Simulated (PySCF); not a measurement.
C$_{4}$H$_{7}$OSi (doublet)

```yaml
atoms:
  - { symbol: C, position_ang: [2.5929, -0.7320, -0.6394] }
  - { symbol: C, position_ang: [1.7975, 0.0702, -0.2283] }
  - { symbol: Si, position_ang: [0.5697, 1.3081, 0.4194] }
  - { symbol: O, position_ang: [0.2626, 1.4590, 1.9019] }
  - { symbol: C, position_ang: [-1.0873, 0.3340, -0.3687] }
  - { symbol: C, position_ang: [-1.2775, -0.9361, 0.3726] }
  - { symbol: H, position_ang: [3.3051, -1.4190, -0.9983] }
  - { symbol: H, position_ang: [0.5645, 2.4304, -0.5264] }
  - { symbol: H, position_ang: [-0.8454, 0.2159, -1.4154] }
  - { symbol: H, position_ang: [-1.8607, 1.0686, -0.2002] }
  - { symbol: H, position_ang: [-0.4313, -1.6061, 0.2396] }
  - { symbol: H, position_ang: [-2.1713, -1.4423, -0.0075] }
  - { symbol: H, position_ang: [-1.4232, -0.7502, 1.4330] }
```

Geometry: GFN2-xTB.

Theory: UKS B3LYP, pcH-1 on C H O Si, non-relativistic, mean-field spin-orbit, GIAO in PySCF 2.14.0, density-fitted response routines.

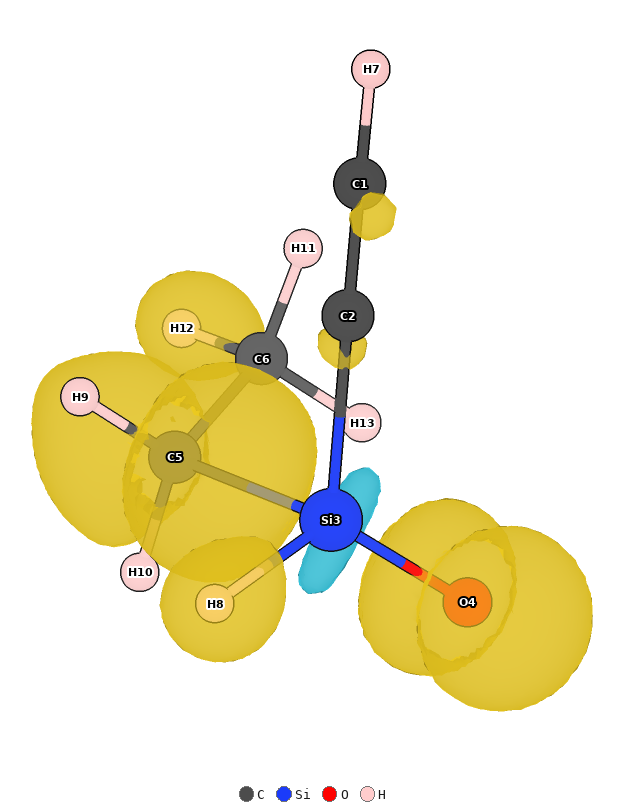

Figure 1. Isosurfaces of the spin density at +0.02 (yellow) and −0.02 e/Å³ (cyan), seen at an oblique angle.

Which atoms carry the spin?

The unpaired spin (1 electron) lies mostly on O4 (about 0.4) and C5 (about 0.3), in electrons by Hirshfeld's partition.

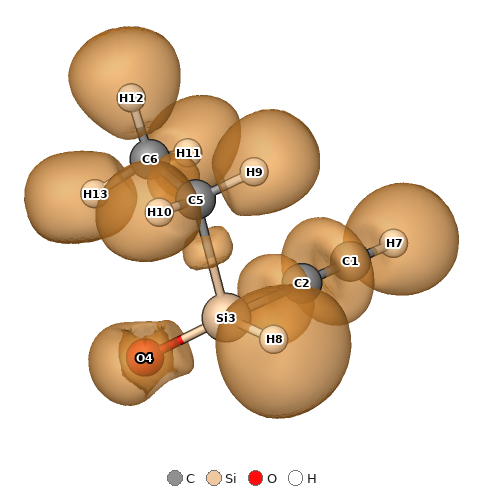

Figure 2. Isosurface of the electron localisation function at 0.8 (orange), seen at an oblique angle. Core shells and regions of very low density are left out.

What do the ELF domains correspond to?

The surface consists of two regions between bonded C–C atoms (shared pairs), two regions between bonded C–Si atoms (shared pairs), seven regions around hydrogen nuclei and one region wrapped around O (its lone pairs, merged into a ring or cap). Profiles from the grid: C–C (1.20 Å): the ELF peaks at about 0.85 between the atoms: a multiple bond. Si–O (1.52 Å): the ELF peaks at about 0.85 between the atoms, as expected for a polar covalent bond.

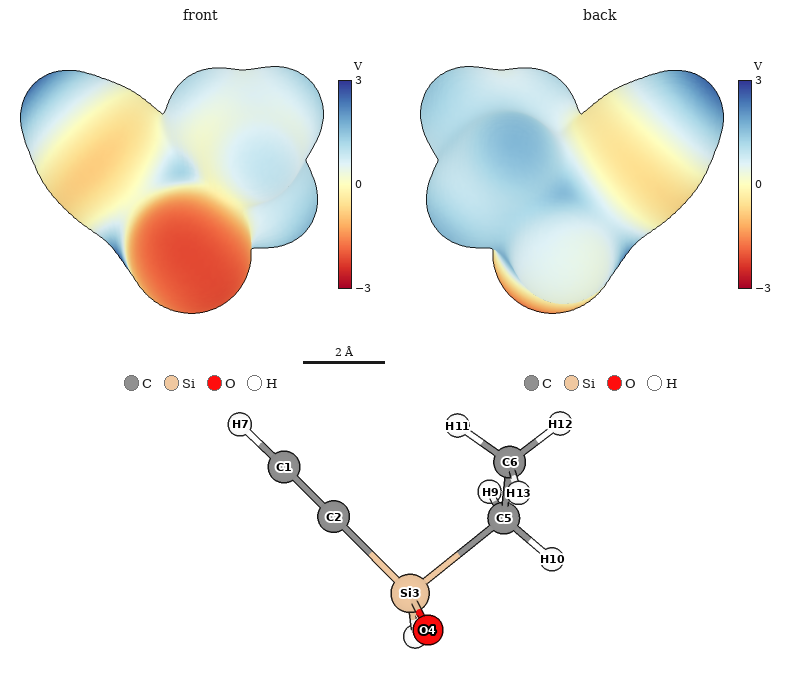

Figure 3. The molecular electrostatic potential painted on the density surface at 0.004 e/bohr³, seen from the front and from behind; the colour scale runs from red (negative) to blue (positive). The bare structure is drawn below in the same view.

Where is the surface potential most negative and most positive?

The most negative region (about −2.1 V) lies over O4, the most positive (about +2.5 V) over Si3 and H7. O4 is a likely acceptor of a hydrogen bond.

Cost: the PySCF run behind this (13 atoms in its input) took 48 s on one thread of Arm Neoverse V1, with a peak memory of 0.89 GiB. The host was shared, so the time is rough.
